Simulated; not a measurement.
**CH8FGe2P: comparison of dispersion corrections in Python**

Aim: a comparison of dispersion corrections, for CH8FGe2P, run from a script.

Program: an electronic-structure code through its Python package. The levels of theory stand in the script. These are calculated values, not measurements.

### 1 Starting point

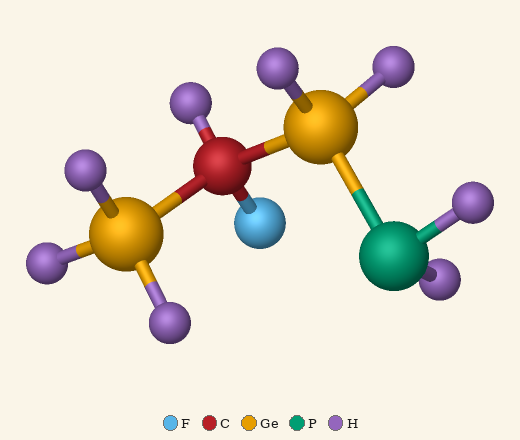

The structure that the script starts from, seen from a chosen angle (fluorine blue, carbon red, germanium amber, phosphorus teal, hydrogen purple).

The script holds or builds the structure itself.

### 2 The script

ch8fge2p_disp.py reads:

```python
# -*- coding: utf-8 -*-
import dft as az

geometry_ang = [
    ("F", (0.7413, -1.8655, -0.1975)),
    ("C", (0.7217, -0.7339, 0.5947)),
    ("Ge", (1.9306, 0.5979, -0.1446)),
    ("Ge", (-1.0843, -0.0143, 0.6551)),
    ("P", (-1.8289, 0.388, -1.4678)),
    ("H", (1.0477, -0.9959, 1.6221)),
    ("H", (1.8871, 1.8743, 0.7336)),
    ("H", (3.3722, 0.0292, -0.1646)),
    ("H", (1.4922, 0.9484, -1.5893)),
    ("H", (-1.0886, 1.3061, 1.4666)),
    ("H", (-2.0208, -1.0437, 1.3371)),
    ("H", (-3.2142, 0.5323, -1.0554)),
    ("H", (-1.956, -1.0227, -1.7901)),
]
molecule = az.Crystal.molecule()
for symbol, xyz in geometry_ang:
    molecule = molecule.atom(symbol, xyz)

setup = molecule.calculation().basis(gaussian="def2-SVP")
for name in ["revpbe", "pbe"]:
    for correction in ("d3bj", "d4"):
        data = setup.functional(name, dispersion=correction).run(threads=1).report
        print(f"{name:8s} {correction:5s} total {data['free_energy_ev']:.5f} eV, of which dispersion {1000 * data['dispersion']['energy']['ev']:.2f} meV")
```

### 3 Launch

On the command line:

```
$ python ch8fge2p_disp.py
```

Log:

```text
revpbe   d3bj  total -126177.62146 eV, of which dispersion -791.32 meV
revpbe   d4    total -126177.74587 eV, of which dispersion -915.73 meV
pbe      d3bj  total -126163.10271 eV, of which dispersion -339.34 meV
pbe      d4    total -126163.11408 eV, of which dispersion -350.70 meV
```

It took 24 s on 1 thread of Arm Neoverse V1, shared host; peak memory 0.28 GiB.

### 4 What each run gave

The 4 runs, in the order started:

```csv
run,functional,dispersion,energy (eV),SCF cycles,CPU time (s)
1,revpbe,d3bj,-126177.6215,16,5.9
2,revpbe,d4,-126177.7459,16,5.9
3,pbe,d3bj,-126163.1027,16,5.9
4,pbe,d4,-126163.1141,16,5.9
```

Totals under unlike functionals or potentials can't be compared directly.

### 5 Outcome

| quantity | value |
| --- | --- |
| dispersion energy | -915.73 to -339.34 meV |
| runs compared | 4 |

The dispersion term depends on the functional it is damped for, so it isn't a property of the molecule alone. All 4 runs converged. The geometry is a force-field or estimated start, not a minimum of this method, and the basis set is short of its limit. D4 holds the three-body term, and d3bj doesn't.
